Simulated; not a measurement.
# States layer by layer in Ba/Ir(111)

The density of states of Ba/Ir(111), projected onto the atoms of each layer (PBE, 6 × 6 k-points in the plane). Symbols along the top name the layers, the dashed line is the Fermi level. The brightest or darkest 1 % of values share one colour.

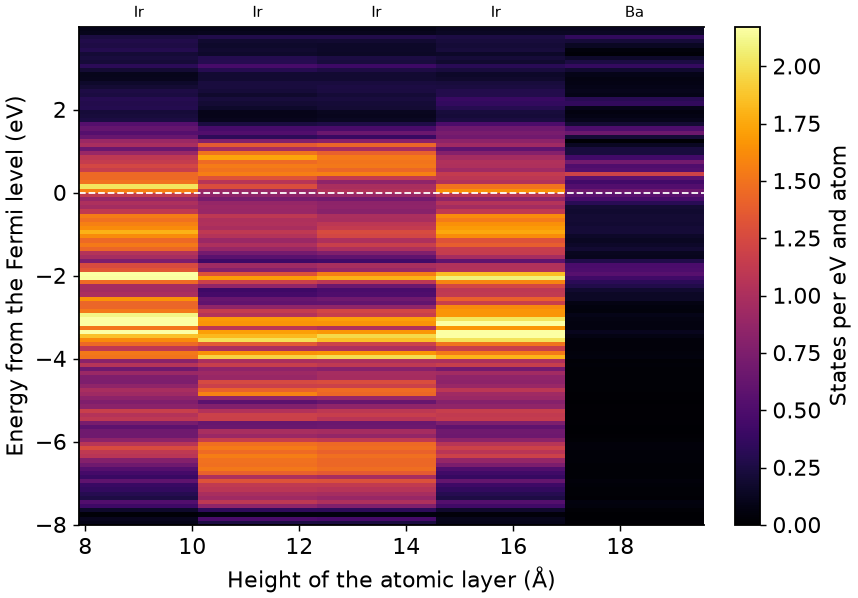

Within 1 eV of the Fermi level the Ir layer at 9.0 Å has the most states, 1.33 per eV and atom, and the Ba layer at 18.3 Å (one atom a cell, where full layers have four) the fewest, 0.43. There is one Ba atom to 25.5 Å² of surface. Ba sits on the upper face alone, in fcc hollows; whether it would rather sit elsewhere isn't told here. The lower face is bare. Spin–orbit coupling is left out.

Unless a measurement is named, the values are calculated.

The run (relaxation of atoms and DOS, PBE, BaIr16, 17 atoms, k-mesh 6×6×1, cutoff 420 eV) took 3.5 min on 4 threads of Arm Neoverse V1, shared host.
